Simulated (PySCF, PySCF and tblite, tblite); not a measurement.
# C4H11N: conformers and averaged spectra, part 2 of 3

PySCF and tblite. Atoms count from 0. Earlier steps stand in the parts before.

## 8. DFT optimisation, conformer 4: PBE0-D3(BJ)/def2-SVP

The job: settings as JSON, then the geometry in Å.

```
{"job": {"kind": "geom", "xc": "PBE0", "basis": "def2-SVP", "d3": "d3bj", "grid": 1, "maxiter": 40}, "charge": 0, "multiplicity": 1}
C      1.652993     0.947573    -0.151407
C      1.024567    -0.393242    -0.513930
C      0.078689    -0.917716     0.580841
N     -1.075997    -0.101135     0.892640
C     -2.044720     0.026579    -0.175547
H      0.896610     1.726581    -0.074656
H      2.368071     1.250401    -0.913052
H      2.174176     0.878560     0.801651
H      0.479900    -0.300590    -1.455806
H      1.812311    -1.134834    -0.660729
H      0.644884    -1.034987     1.510108
H     -0.293237    -1.903981     0.285701
H     -0.775352     0.818530     1.199450
H     -1.678397     0.560355    -1.064411
H     -2.357662    -0.972295    -0.480485
H     -2.914435     0.559148     0.208221
```

Standard output:

```text
step   0  E = -213.38213767  max force = 0.013648
step   1  E = -213.38372570  max force = 0.002412
step   2  E = -213.38377354  max force = 0.000345
step   3  E = -213.38378624  max force = 0.000444
optimisation converged
```

It took 21 s on 1 thread of Arm Neoverse V1, shared host; peak memory 0.5 GiB.

Gain 0.045 eV; displacement 0.07 Å root mean square.

## 9. DFT optimisation, conformer 5: PBE0-D3(BJ)/def2-SVP

The job: settings as JSON, then the geometry in Å.

```
{"job": {"kind": "geom", "xc": "PBE0", "basis": "def2-SVP", "d3": "d3bj", "grid": 1, "maxiter": 40}, "charge": 0, "multiplicity": 1}
C      2.075387    -0.485365     0.201517
C      1.236629     0.788213     0.190336
C     -0.218951     0.544837    -0.205339
N     -0.951493    -0.116695     0.857915
C     -2.340526    -0.348011     0.527521
H      2.038449    -0.976301    -0.769439
H      1.719500    -1.182771     0.956296
H      3.113286    -0.250136     0.425790
H      1.251639     1.246380     1.180253
H      1.672946     1.494594    -0.518989
H     -0.253631    -0.021098    -1.155508
H     -0.710172     1.508270    -0.378790
H     -0.504688    -1.002906     1.073690
H     -2.820458    -0.868242     1.354552
H     -2.832103     0.615989     0.391054
H     -2.483414    -0.937815    -0.392175
```

Standard output:

```text
step   0  E = -213.38258805  max force = 0.014320
step   1  E = -213.38413383  max force = 0.003360
step   2  E = -213.38418368  max force = 0.000763
step   3  E = -213.38420556  max force = 0.000526
step   4  E = -213.38423144  max force = 0.001247
step   5  E = -213.38424514  max force = 0.000822
step   6  E = -213.38424824  max force = 0.000187
optimisation converged
```

It took 35 s on 1 thread of Arm Neoverse V1, shared host; peak memory 0.5 GiB.

The energy fell by 0.045 eV, and the atoms moved 0.10 Å (root mean square).

## 10. DFT optimisation, conformer 6: PBE0-D3(BJ)/def2-SVP

The job: settings as JSON, then the geometry in Å.

```
{"job": {"kind": "geom", "xc": "PBE0", "basis": "def2-SVP", "d3": "d3bj", "grid": 1, "maxiter": 40}, "charge": 0, "multiplicity": 1}
C     -2.214873    -0.180408     0.600832
C     -0.923002    -0.398973    -0.176009
C      0.082004     0.724014     0.083468
N      1.223446     0.636855    -0.812589
C      2.158820    -0.416406    -0.473198
H     -2.684120     0.756766     0.309316
H     -2.015588    -0.144535     1.670071
H     -2.916153    -0.989247     0.409945
H     -0.489022    -1.357152     0.113007
H     -1.130603    -0.431733    -1.246429
H      0.384732     0.701656     1.146582
H     -0.410157     1.682012    -0.105443
H      1.714548     1.525734    -0.811446
H      3.020707    -0.348683    -1.134475
H      2.508827    -0.367779     0.570350
H      1.682834    -1.383177    -0.630290
```

Standard output:

```text
step   0  E = -213.38186708  max force = 0.013425
step   1  E = -213.38344777  max force = 0.002860
step   2  E = -213.38348326  max force = 0.000562
step   3  E = -213.38348944  max force = 0.000267
optimisation converged
```

Wall time 20 s (1 thread of Arm Neoverse V1, shared host); peak memory 0.5 GiB.

Gain 0.044 eV; displacement 0.05 Å root mean square.

## 11. Shieldings, conformer 1: PBE0/pcSseg-1 in chloroform

The job: settings as JSON, then the geometry in Å.

```
{"job": {"xc": "PBE0", "basis": "pcSseg-1", "solvent": "chloroform", "kind": "nmr", "pop": true}, "charge": 0, "multiplicity": 1}
C      2.294107     0.085541     0.333493
C      0.814414     0.024648     0.675194
C     -0.050037    -0.396562    -0.514639
N     -1.471041    -0.511557    -0.284284
C     -2.161212     0.716067     0.021534
H      2.488717     0.816133    -0.468398
H      2.664280    -0.891162    -0.018643
H      2.903593     0.377537     1.201800
H      0.648571    -0.688100     1.503518
H      0.479609     1.007163     1.049117
H      0.317675    -1.367075    -0.893801
H      0.103093     0.320716    -1.342474
H     -1.658427    -1.214985     0.425775
H     -2.022507     1.431783    -0.806083
H     -3.242812     0.526753     0.103236
H     -1.843587     1.232759     0.952730
```

Standard output:

```text
coarse grid: 12232 points
cycle   1  E = -213.4348132555  dE =  2.429e-01  |g| = 3.761e-01  |ddm| = 3.224e+00
cycle   2  E = -213.4310127486  dE =  3.801e-03  |g| = 4.103e-01  |ddm| = 7.251e-01
cycle   3  E = -213.4728381789  dE = -4.183e-02  |g| = 3.167e-02  |ddm| = 3.701e-01
cycle   4  E = -213.4729854857  dE = -1.473e-04  |g| = 1.491e-02  |ddm| = 2.818e-02
cycle   5  E = -213.4730268367  dE = -4.135e-05  |g| = 4.844e-03  |ddm| = 1.410e-02
cycle   6  E = -213.4730317038  dE = -4.867e-06  |g| = 6.048e-04  |ddm| = 4.031e-03
final grid: 114920 points
cycle   7  E = -213.5020729215  dE = -3.162e-05  |g| = 8.398e-03  |ddm| = 2.236e-02
cycle   8  E = -213.5020681225  dE =  4.799e-06  |g| = 9.545e-03  |ddm| = 1.516e-02
cycle   9  E = -213.5020912735  dE = -2.315e-05  |g| = 3.169e-04  |ddm| = 7.875e-03
cycle  10  E = -213.5020912894  dE = -1.593e-08  |g| = 1.637e-04  |ddm| = 3.140e-04
cycle  11  E = -213.5020912949  dE = -5.475e-09  |g| = 3.218e-05  |ddm| = 1.280e-04
cycle  12  E = -213.5020912951  dE = -1.925e-10  |g| = 1.081e-05  |ddm| = 3.805e-05
converged SCF energy = -213.5020912951

GIAO shielding tensors (ppm)
atom      isotropic    diamagn.    paramagn.     s11        s22        s33       span
  0 C      172.013     245.983     -73.970    163.515    165.593    186.932     23.417
  1 C      161.277     249.821     -88.544    139.514    168.566    175.752     36.238
  2 C      129.375     246.296    -116.921    101.651    123.777    162.697     61.046
  3 N      228.308     320.016     -91.707    190.272    215.143    279.510     89.238
  4 C      149.244     244.682     -95.437    129.323    134.504    183.906     54.582
  5 H       30.605      29.324       1.281     26.273     28.681     36.861     10.589
  6 H       30.495      29.056       1.439     26.382     28.517     36.585     10.203
  7 H       30.129      27.804       2.326     25.648     27.447     37.294     11.645
  8 H       30.604      32.137      -1.533     25.968     30.152     35.691      9.724
  9 H       29.340      32.409      -3.069     23.992     30.466     33.561      9.569
 10 H       28.566      31.390      -2.824     23.009     29.546     33.142     10.134
 11 H       29.054      32.026      -2.971     24.324     30.109     32.730      8.406
 12 H       31.441      33.509      -2.068     22.773     30.854     40.697     17.924
 13 H       29.276      29.197       0.079     25.644     26.859     35.326      9.681
 14 H       28.635      27.520       1.115     24.307     26.300     35.299     10.992
 15 H       28.548      29.922      -1.374     23.464     27.644     34.537     11.073
```

It took 16 s on 1 thread of Arm Neoverse V1, shared host; peak memory 0.93 GiB.

In short: HOMO -6.16 eV, LUMO 1.65 eV; dipole 1.21 D.

The fields below are evaluated on a grid from the run's orbitals.

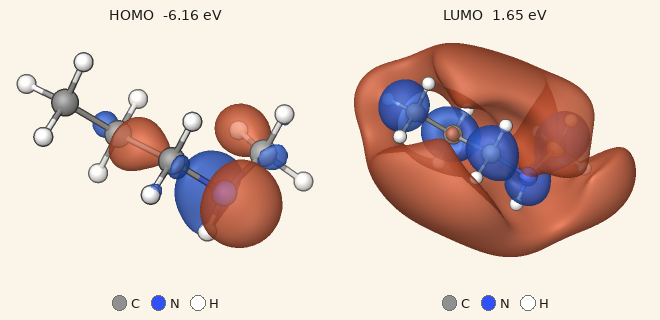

Frontier orbitals at PBE0/pcSseg-1; each surface holds 70 % of the orbital's density, blue and red mark the sign.

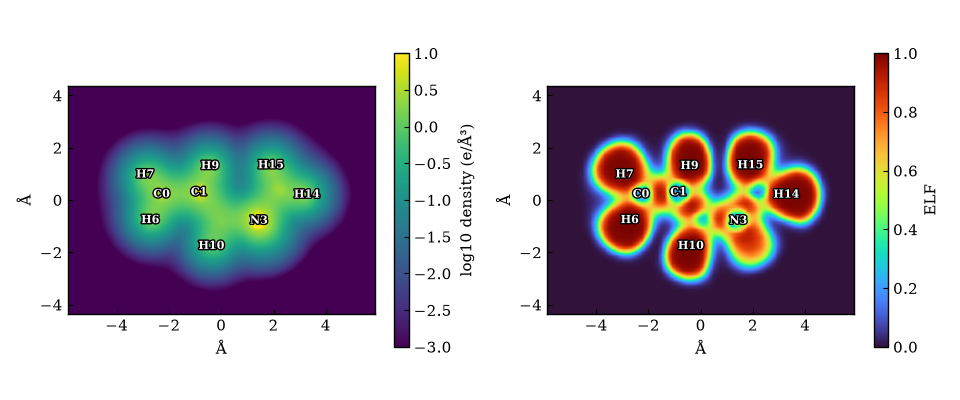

Density (left) and ELF (right) in a plane through or near 9 of the atoms.

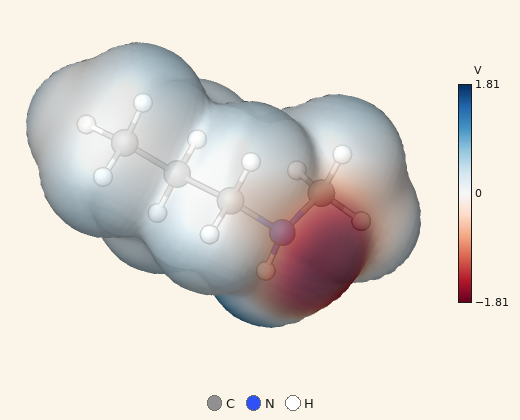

Electrostatic potential on the surface of density 0.002 e/bohr³; red is low, blue high. It runs from -1.81 V near N3 to 1.19 V near H12.

## 12. Shieldings, conformer 2: PBE0/pcSseg-1 in chloroform

The job: settings as JSON, then the geometry in Å.

```
{"job": {"xc": "PBE0", "basis": "pcSseg-1", "solvent": "chloroform", "kind": "nmr", "pop": false}, "charge": 0, "multiplicity": 1}
C      2.395562    -0.114882    -0.115414
C      1.143640    -0.213357     0.739899
C     -0.133391     0.081817    -0.028247
N     -1.303525    -0.079039     0.799687
C     -2.546112     0.200170     0.128264
H      2.506584     0.890089    -0.553581
H      2.367806    -0.835266    -0.948715
H      3.302953    -0.322553     0.471042
H      1.053756    -1.218417     1.183967
H      1.220760     0.488456     1.590485
H     -0.214998    -0.619441    -0.879474
H     -0.059524     1.096923    -0.487495
H     -1.215703     0.501231     1.630986
H     -2.699393    -0.522160    -0.690807
H     -3.389806     0.082508     0.825185
H     -2.613765     1.216396    -0.321293
```

Standard output:

```text
coarse grid: 12232 points
cycle   1  E = -213.4381078234  dE =  2.521e-01  |g| = 3.727e-01  |ddm| = 3.225e+00
cycle   2  E = -213.4338236311  dE =  4.284e-03  |g| = 4.100e-01  |ddm| = 7.092e-01
cycle   3  E = -213.4754697073  dE = -4.165e-02  |g| = 3.378e-02  |ddm| = 3.693e-01
cycle   4  E = -213.4756223793  dE = -1.527e-04  |g| = 1.830e-02  |ddm| = 3.129e-02
cycle   5  E = -213.4756886686  dE = -6.629e-05  |g| = 3.845e-03  |ddm| = 1.484e-02
cycle   6  E = -213.4756917436  dE = -3.075e-06  |g| = 6.278e-04  |ddm| = 3.311e-03
final grid: 114920 points
cycle   7  E = -213.5036786863  dE = -2.769e-05  |g| = 7.827e-03  |ddm| = 2.193e-02
cycle   8  E = -213.5036748112  dE =  3.875e-06  |g| = 8.838e-03  |ddm| = 1.386e-02
cycle   9  E = -213.5036946592  dE = -1.985e-05  |g| = 3.874e-04  |ddm| = 7.294e-03
cycle  10  E = -213.5036946845  dE = -2.529e-08  |g| = 1.742e-04  |ddm| = 3.623e-04
cycle  11  E = -213.5036946905  dE = -6.034e-09  |g| = 2.562e-05  |ddm| = 1.337e-04
cycle  12  E = -213.5036946906  dE = -1.251e-10  |g| = 1.034e-05  |ddm| = 2.995e-05
converged SCF energy = -213.5036946906

GIAO shielding tensors (ppm)
atom      isotropic    diamagn.    paramagn.     s11        s22        s33       span
  0 C      171.381     245.842     -74.460    161.600    165.529    187.014     25.414
  1 C      157.169     247.231     -90.062    142.883    157.254    171.370     28.486
  2 C      127.226     248.268    -121.042    100.324    117.999    163.355     63.031
  3 N      222.367     320.249     -97.882    180.105    226.502    260.493     80.388
  4 C      146.410     243.144     -96.733    120.392    133.907    184.932     64.540
  5 H       30.342      29.282       1.060     26.157     28.515     36.355     10.198
  6 H       30.390      29.237       1.154     26.215     28.459     36.497     10.283
  7 H       30.093      27.280       2.813     25.649     27.389     37.243     11.594
  8 H       29.798      31.084      -1.287     25.335     29.451     34.607      9.272
  9 H       30.067      31.403      -1.336     25.433     30.035     34.731      9.298
 10 H       29.101      32.945      -3.844     25.221     29.545     32.537      7.317
 11 H       28.940      32.909      -3.969     25.203     28.910     32.706      7.502
 12 H       31.578      33.913      -2.335     22.306     32.483     39.946     17.639
 13 H       28.956      28.766       0.190     24.942     26.857     35.069     10.127
 14 H       28.525      27.100       1.424     24.139     26.172     35.264     11.125
 15 H       28.901      28.500       0.402     24.704     26.630     35.370     10.666
```

It took 11 s on 1 thread of Arm Neoverse V1, shared host; peak memory 0.83 GiB.

This run: HOMO -6.30 eV, LUMO 1.69 eV; dipole 1.11 D.

## 13. Shieldings, conformer 3: PBE0/pcSseg-1 in chloroform

The job: settings as JSON, then the geometry in Å.

```
{"job": {"xc": "PBE0", "basis": "pcSseg-1", "solvent": "chloroform", "kind": "nmr", "pop": false}, "charge": 0, "multiplicity": 1}
C      1.862878    -0.011796     0.795119
C      1.271340    -0.287679    -0.578051
C     -0.125014     0.288942    -0.764153
N     -1.066365    -0.273335     0.175182
C     -2.396192     0.269509     0.082226
H      2.843304    -0.495901     0.920141
H      1.188934    -0.375305     1.584118
H      2.000476     1.069856     0.954832
H      1.925932     0.117468    -1.367647
H      1.232290    -1.378221    -0.757369
H     -0.441180     0.157057    -1.825021
H     -0.091464     1.381578    -0.597147
H     -1.089990    -1.285417     0.069599
H     -2.863195     0.185718    -0.924768
H     -3.061143    -0.227652     0.804707
H     -2.381189     1.341627     0.339608
```

Standard output:

```text
coarse grid: 12232 points
cycle   1  E = -213.4365486374  dE =  2.501e-01  |g| = 3.801e-01  |ddm| = 3.221e+00
cycle   2  E = -213.4289571995  dE =  7.591e-03  |g| = 4.330e-01  |ddm| = 7.368e-01
cycle   3  E = -213.4753031006  dE = -4.635e-02  |g| = 3.814e-02  |ddm| = 3.963e-01
cycle   4  E = -213.4755089440  dE = -2.058e-04  |g| = 1.993e-02  |ddm| = 3.701e-02
cycle   5  E = -213.4755884671  dE = -7.952e-05  |g| = 3.737e-03  |ddm| = 1.599e-02
cycle   6  E = -213.4755913325  dE = -2.865e-06  |g| = 6.824e-04  |ddm| = 3.128e-03
final grid: 114920 points
cycle   7  E = -213.5036396577  dE = -3.212e-05  |g| = 8.329e-03  |ddm| = 2.412e-02
cycle   8  E = -213.5036338667  dE =  5.791e-06  |g| = 9.704e-03  |ddm| = 1.504e-02
cycle   9  E = -213.5036575875  dE = -2.372e-05  |g| = 5.654e-04  |ddm| = 8.158e-03
cycle  10  E = -213.5036576472  dE = -5.965e-08  |g| = 1.780e-04  |ddm| = 4.899e-04
cycle  11  E = -213.5036576534  dE = -6.185e-09  |g| = 3.127e-05  |ddm| = 1.451e-04
cycle  12  E = -213.5036576535  dE = -1.825e-10  |g| = 1.197e-05  |ddm| = 3.365e-05
converged SCF energy = -213.5036576535

GIAO shielding tensors (ppm)
atom      isotropic    diamagn.    paramagn.     s11        s22        s33       span
  0 C      171.246     247.098     -75.852    156.690    171.578    185.469     28.779
  1 C      157.954     246.770     -88.816    150.979    154.144    168.740     17.761
  2 C      129.814     246.904    -117.090    109.343    125.356    154.745     45.402
  3 N      224.198     321.096     -96.898    178.182    217.351    277.060     98.878
  4 C      146.367     242.545     -96.178    120.961    133.196    184.945     63.983
  5 H       30.342      28.168       2.174     25.913     27.715     37.398     11.485
  6 H       29.681      30.467      -0.787     24.313     30.211     34.517     10.204
  7 H       30.612      29.600       1.012     26.741     28.235     36.859     10.118
  8 H       29.816      29.983      -0.166     25.011     28.283     36.155     11.144
  9 H       30.022      31.133      -1.112     25.794     28.854     35.417      9.623
 10 H       28.589      31.159      -2.570     24.398     27.576     33.791      9.393
 11 H       29.195      32.068      -2.873     25.603     28.581     33.401      7.798
 12 H       31.924      34.315      -2.392     22.735     32.529     40.507     17.771
 13 H       28.884      27.702       1.182     24.615     26.455     35.581     10.966
 14 H       28.470      27.611       0.859     24.067     26.151     35.191     11.124
 15 H       29.004      28.697       0.307     24.725     27.101     35.185     10.460
```

Run time: 11 s. Hardware: 1 thread of Arm Neoverse V1, shared host; peak memory 0.85 GiB.

Key values: HOMO -6.27 eV, LUMO 1.65 eV; dipole 1.18 D.

## 14. Shieldings, conformer 4: PBE0/pcSseg-1 in chloroform

The job: settings as JSON, then the geometry in Å.

```
{"job": {"xc": "PBE0", "basis": "pcSseg-1", "solvent": "chloroform", "kind": "nmr", "pop": false}, "charge": 0, "multiplicity": 1}
C      1.625922     0.892913    -0.212640
C      1.027482    -0.467786    -0.532674
C      0.071561    -0.983829     0.548810
N     -1.076643    -0.162584     0.860340
C     -2.003378     0.057724    -0.220572
H      0.846216     1.667643    -0.134206
H      2.331541     1.221356    -0.990366
H      2.171251     0.876052     0.745428
H      0.503190    -0.423000    -1.502714
H      1.832290    -1.210795    -0.664047
H      0.638694    -1.134631     1.484384
H     -0.295040    -1.983376     0.254048
H     -0.788235     0.719236     1.274614
H     -1.598235     0.600874    -1.101488
H     -2.379945    -0.911766    -0.587069
H     -2.874528     0.624081     0.143333
```

Standard output:

```text
coarse grid: 12232 points
cycle   1  E = -213.4346751509  dE =  2.439e-01  |g| = 3.785e-01  |ddm| = 3.221e+00
cycle   2  E = -213.4290126843  dE =  5.662e-03  |g| = 4.220e-01  |ddm| = 7.377e-01
cycle   3  E = -213.4729993163  dE = -4.399e-02  |g| = 3.801e-02  |ddm| = 3.885e-01
cycle   4  E = -213.4732303547  dE = -2.310e-04  |g| = 1.566e-02  |ddm| = 3.553e-02
cycle   5  E = -213.4732753699  dE = -4.502e-05  |g| = 5.482e-03  |ddm| = 1.535e-02
cycle   6  E = -213.4732816050  dE = -6.235e-06  |g| = 5.857e-04  |ddm| = 4.496e-03
final grid: 114920 points
cycle   7  E = -213.5022680569  dE = -3.736e-05  |g| = 8.530e-03  |ddm| = 2.480e-02
cycle   8  E = -213.5022619729  dE =  6.084e-06  |g| = 9.951e-03  |ddm| = 1.566e-02
cycle   9  E = -213.5022867221  dE = -2.475e-05  |g| = 4.709e-04  |ddm| = 8.368e-03
cycle  10  E = -213.5022867592  dE = -3.704e-08  |g| = 2.063e-04  |ddm| = 4.475e-04
cycle  11  E = -213.5022867676  dE = -8.387e-09  |g| = 4.154e-05  |ddm| = 1.766e-04
cycle  12  E = -213.5022867679  dE = -3.482e-10  |g| = 1.178e-05  |ddm| = 4.842e-05
converged SCF energy = -213.5022867679

GIAO shielding tensors (ppm)
atom      isotropic    diamagn.    paramagn.     s11        s22        s33       span
  0 C      173.932     247.955     -74.023    159.431    175.502    186.862     27.431
  1 C      165.142     248.970     -83.828    149.659    167.611    178.157     28.498
  2 C      132.600     244.601    -112.001    111.510    131.517    154.773     43.263
  3 N      243.178     321.241     -78.063    198.080    248.786    282.668     84.588
  4 C      151.460     245.038     -93.578    131.157    138.459    184.765     53.608
  5 H       30.272      31.323      -1.052     25.426     30.015     35.374      9.949
  6 H       30.253      28.685       1.568     25.855     27.458     37.446     11.592
  7 H       30.805      29.900       0.906     26.862     28.111     37.442     10.580
  8 H       29.432      31.854      -2.422     25.448     28.854     33.996      8.548
  9 H       30.475      30.624      -0.149     25.248     28.981     37.197     11.949
 10 H       28.667      30.431      -1.764     23.115     28.257     34.629     11.515
 11 H       28.660      30.473      -1.812     23.331     28.479     34.172     10.841
 12 H       30.885      34.302      -3.418     23.037     29.480     40.138     17.101
 13 H       28.678      30.441      -1.763     23.349     28.026     34.660     11.310
 14 H       29.392      29.007       0.385     25.512     26.781     35.882     10.370
 15 H       28.731      28.052       0.679     24.369     26.179     35.645     11.277
```

Run time: 11 s. Hardware: 1 thread of Arm Neoverse V1, shared host; peak memory 0.85 GiB.

Key values: HOMO -6.18 eV, LUMO 1.48 eV; dipole 1.17 D.

## 15. Shieldings, conformer 5: PBE0/pcSseg-1 in chloroform

The job: settings as JSON, then the geometry in Å.

```
{"job": {"xc": "PBE0", "basis": "pcSseg-1", "solvent": "chloroform", "kind": "nmr", "pop": false}, "charge": 0, "multiplicity": 1}
C      1.995096    -0.421045     0.228612
C      1.165263     0.851700     0.140511
C     -0.292875     0.621047    -0.227516
N     -1.000279    -0.133276     0.779293
C     -2.394184    -0.341296     0.483054
H      1.952549    -0.994241    -0.712262
H      1.650994    -1.080907     1.041387
H      3.052847    -0.195518     0.432174
H      1.200478     1.386538     1.104250
H      1.608355     1.525049    -0.612090
H     -0.344092     0.147311    -1.237894
H     -0.795300     1.599019    -0.332274
H     -0.541740    -1.028857     0.925374
H     -2.859428    -0.963875     1.262334
H     -2.926108     0.624926     0.478622
H     -2.591588    -0.823052    -0.500999
```

Standard output:

```text
coarse grid: 12232 points
cycle   1  E = -213.4372056299  dE =  2.527e-01  |g| = 3.750e-01  |ddm| = 3.224e+00
cycle   2  E = -213.4311962582  dE =  6.009e-03  |g| = 4.209e-01  |ddm| = 7.183e-01
cycle   3  E = -213.4748795390  dE = -4.368e-02  |g| = 3.874e-02  |ddm| = 3.819e-01
cycle   4  E = -213.4751030378  dE = -2.235e-04  |g| = 1.884e-02  |ddm| = 3.590e-02
cycle   5  E = -213.4751731760  dE = -7.014e-05  |g| = 4.187e-03  |ddm| = 1.506e-02
cycle   6  E = -213.4751768140  dE = -3.638e-06  |g| = 6.546e-04  |ddm| = 3.518e-03
final grid: 114920 points
cycle   7  E = -213.5031274783  dE = -2.827e-05  |g| = 7.890e-03  |ddm| = 2.116e-02
cycle   8  E = -213.5031228519  dE =  4.626e-06  |g| = 9.040e-03  |ddm| = 1.398e-02
cycle   9  E = -213.5031436238  dE = -2.077e-05  |g| = 4.642e-04  |ddm| = 7.484e-03
cycle  10  E = -213.5031436624  dE = -3.861e-08  |g| = 1.794e-04  |ddm| = 4.224e-04
cycle  11  E = -213.5031436687  dE = -6.299e-09  |g| = 2.632e-05  |ddm| = 1.243e-04
cycle  12  E = -213.5031436689  dE = -1.241e-10  |g| = 1.150e-05  |ddm| = 3.214e-05
converged SCF energy = -213.5031436689

GIAO shielding tensors (ppm)
atom      isotropic    diamagn.    paramagn.     s11        s22        s33       span
  0 C      171.850     247.773     -75.923    156.858    172.495    186.195     29.337
  1 C      158.850     246.184     -87.334    151.842    154.641    170.067     18.224
  2 C      129.795     247.656    -117.861    111.413    123.865    154.107     42.694
  3 N      225.863     321.996     -96.132    199.583    222.325    255.683     56.100
  4 C      146.248     242.926     -96.678    119.767    133.943    185.034     65.267
  5 H       30.705      30.252       0.452     26.858     28.393     36.863     10.005
  6 H       30.297      30.794      -0.497     25.492     29.948     35.452      9.960
  7 H       30.146      28.009       2.138     25.710     27.350     37.380     11.669
  8 H       29.784      30.255      -0.470     25.523     28.405     35.425      9.901
  9 H       29.839      30.011      -0.172     24.686     28.506     36.325     11.639
 10 H       28.989      32.338      -3.349     25.463     27.772     33.733      8.270
 11 H       28.872      31.692      -2.820     24.602     28.469     33.545      8.943
 12 H       31.270      35.480      -4.211     20.743     33.594     39.472     18.729
 13 H       28.518      27.513       1.005     24.161     26.118     35.274     11.113
 14 H       28.958      28.228       0.731     24.770     26.844     35.260     10.490
 15 H       28.989      28.639       0.350     24.625     26.782     35.561     10.936
```

It took 11 s on 1 thread of Arm Neoverse V1, shared host; peak memory 0.84 GiB.

In short: HOMO -6.31 eV, LUMO 1.62 eV; dipole 1.08 D.

(Part 2 of 3 ends here.)
